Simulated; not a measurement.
# Gate voltage at the highest density: Ta2CS2 MXene under 2H-WSSe, AC

A layer charged from one gate needs a voltage that grows with the carrier density; the slope is e over the total capacitance.

How it was computed: unnamed code, plane waves with PAW datasets (the program's set soft_2), LDA; isolated slab, charged sheet 4.5 Å from the outer atoms behind model barriers, atoms held, Fermi-Dirac smearing of 0.05 eV. The voltage is that of the gate against the layer's Fermi level, from the uncharged case, which has no gap over 0.05 eV.

```tsv
run	added electrons (10¹³ per cm²)	gate voltage (V)
run 1	1.00	0.72
run 2	3.00	2.20
run 3	10.00	?
```

Q: Estimate the withheld value from the rows shown.

Two rows fix a line: slope = (2.20 − 0.72) / (3.00 − 1.00) = 0.7400, intercept −0.0200. The capacitance is 1.602/0.7400 = 2.17 µF/cm², against 1.97 µF/cm² for plates 4.5 Å apart in vacuum; it is the larger, as where the added charge has its centre outside the outer atoms (not examined here). At 10.00 it gives 0.7400 × 10.00 + (−0.0200) = 7.38 V, beyond the rows fitted. Rounding of the rows alone allows about ±0.040 V there; two rows can't show whether the line holds.

The run itself gives 7.37 V: a miss of −0.01 V, or 0.1 % of the value. The line holds within the rounding of the rows.

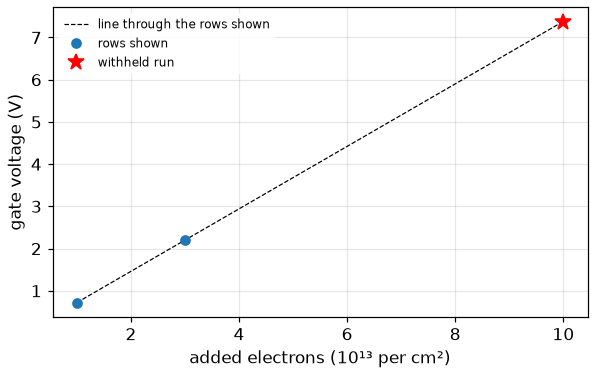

The fit and the withheld run.

**Limits.** The gates are model sheets, not atoms, and low densities sample few k-points. Spin-orbit coupling is left out, which changes the bands of elements this heavy.

Wall times in the study that this comes from, which may hold more runs than are used here (LDA, Ta2WCSeS3, 8 atoms, cutoff 420 eV), all on 4 threads of Arm Neoverse V1, shared host:

| run | charge | k-mesh | wall time |
| --- | --- | --- | --- |
| cell relaxation | 0 | 12×12×1 | 3.3 min |
| SCF, bands and DOS | 0 | 36×36×1 | 3.1 min |
| SCF | -0.008943 | 36×36×1 | 3.1 min |
| SCF | +0.008943 | 36×36×1 | 2.8 min |
| SCF | -0.026829 | 36×36×1 | 3 min |
| SCF | +0.026829 | 36×36×1 | 2.9 min |
| SCF, bands and DOS | -0.089429 | 36×36×1 | 3.7 min |
| SCF, bands and DOS | +0.089429 | 36×36×1 | 3.3 min |
| relaxation of atoms | +0.089429 | 18×18×1 | 2.2 min |
| relaxation of atoms | -0.089429 | 18×18×1 | 3.1 min |

[Logs are printed without paths, hosts, clocks, repeated set-up lines and the standing remarks that a program may print on its own settings, such as how far it seeks lower states.]
